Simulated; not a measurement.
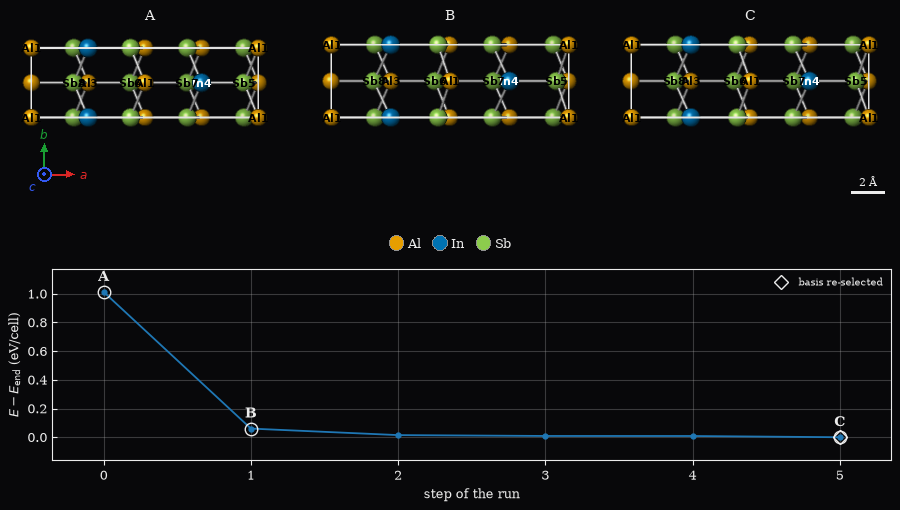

Frames of a relaxation of solid Al₃InSb₄ (a generated structure, set up in Cm), marked on the history of the run. Style: ball-and-stick. Shown: the conventional cell (2 times the calculation's cell), along the c axis. Lengths and directions refer to the drawn axes.

Theory: DFT, PBE, plane waves, PAW.

Input file:
```yaml
crystal:
  lattice:
    - [7.0861247981, -2.1365470157, 0.0]
    - [7.0861247981, 2.1365470157, 0.0]
    - [-1.2883863269, 0.0, 7.2882136685]
  atoms:
    - { symbol: Al, position: [0.0, 0.0, 0.0] }
    - { symbol: Al, position: [0.5, 0.5, 0.5] }
    - { symbol: Al, position: [0.25, 0.25, 0.75] }
    - { symbol: In, position: [0.75, 0.75, 0.25] }
    - { symbol: Sb, position: [0.5625, 0.5625, 0.1875] }
    - { symbol: Sb, position: [0.0625, 0.0625, 0.6875] }
    - { symbol: Sb, position: [0.8125, 0.8125, 0.9375] }
    - { symbol: Sb, position: [0.3125, 0.3125, 0.4375] }
kpoints:
  mp_grid: { grid: [6, 6, 4] }
hamiltonian:
  xc: pbe
scf:
  occupations: { method: fermi_dirac, width: 0.02 }
relax:
  f_tol: 0.005
  cell: {}
output:
  write_density: true
  write_potential: true
  elf: true
  volumetric_format: npy
```

Run as
```bash
dft run input.yaml --threads 2 --pin off --max-ram 20275MiB --backend cpu --events-out ev --progress --plain --runs-dir out
```

Describe the path.

Answer. The energy falls by 1.012 eV per cell of the calculation in 4 accepted moves (5 points after the start). The largest force component goes from 1.5 to 0.0043 eV/Å. Pressure: 9.00 GPa at the start and 0.02 GPa at the end. The SCF was repeated once at an unchanged geometry on a basis and grid sized afresh for the cell, which shifted the energy by 8.5 meV per cell of the calculation at most. The largest moves relative to the cell, 0.13 Å, are those of Sb5 and Sb8. Sb8 goes along [−1 0 −3]. By element the largest moves are Sb 0.13 Å, Al 0.04 Å, In 0.01 Å. The drawn cell changes as follows: a 14.172 → 14.824 Å (+4.6 %), b 4.273 → 4.472 Å (+4.6 %), c 7.401 → 7.739 Å (+4.6 %); the volume changes by +14.4 %. Near-neighbour distances that change, for instance: In4–Sb5 2.617 → 2.856 Å, In4–Sb7 2.617 → 2.839 Å, In4–Sb8 2.617 → 2.822 Å, Al1–Sb6 2.617 → 2.727 Å. Among the angles between lasting bonds that change: Sb8–In4–Sb8 109.5° → 104.8°, In4–Sb8–In4 109.5° → 104.8°, Al2–Sb5–In4 109.5° → 106.1°. The space group stays Cm (No. 8). The run took 100 s on 2 threads of AMD EPYC 7R13 Processor (Zen 3) (shared host), peak memory 1 GiB. From step 0 to 1: Sb8 moves most (0.20 Å), volume +14.2 %, energy −0.952 eV per cell of the calculation. From step 1 to 5: Sb8 moves most (0.07 Å), volume +0.2 %, energy −60.2 meV per cell of the calculation.

```json
{"step": "0", "E − E(0), meV/atom": "0.00", "largest force component, eV/Å": "1.4690", "pressure, GPa": "9.00", "volume, Å³/atom": "27.586", "note": ""}
{"step": "1", "E − E(0), meV/atom": "-119.02", "largest force component, eV/Å": "0.5413", "pressure, GPa": "0.09", "volume, Å³/atom": "31.511", "note": ""}
{"step": "2", "E − E(0), meV/atom": "-124.70", "largest force component, eV/Å": "0.1762", "pressure, GPa": "-0.29", "volume, Å³/atom": "31.774", "note": ""}
{"step": "3", "E − E(0), meV/atom": "-125.45", "largest force component, eV/Å": "0.0125", "pressure, GPa": "-0.08", "volume, Å³/atom": "31.623", "note": ""}
{"step": "4", "E − E(0), meV/atom": "-125.49", "largest force component, eV/Å": "0.0042", "pressure, GPa": "0.00", "volume, Å³/atom": "31.571", "note": ""}
{"step": "5", "E − E(0), meV/atom": "-126.55", "largest force component, eV/Å": "0.0043", "pressure, GPa": "0.02", "volume, Å³/atom": "31.571", "note": "same geometry, new basis"}
```
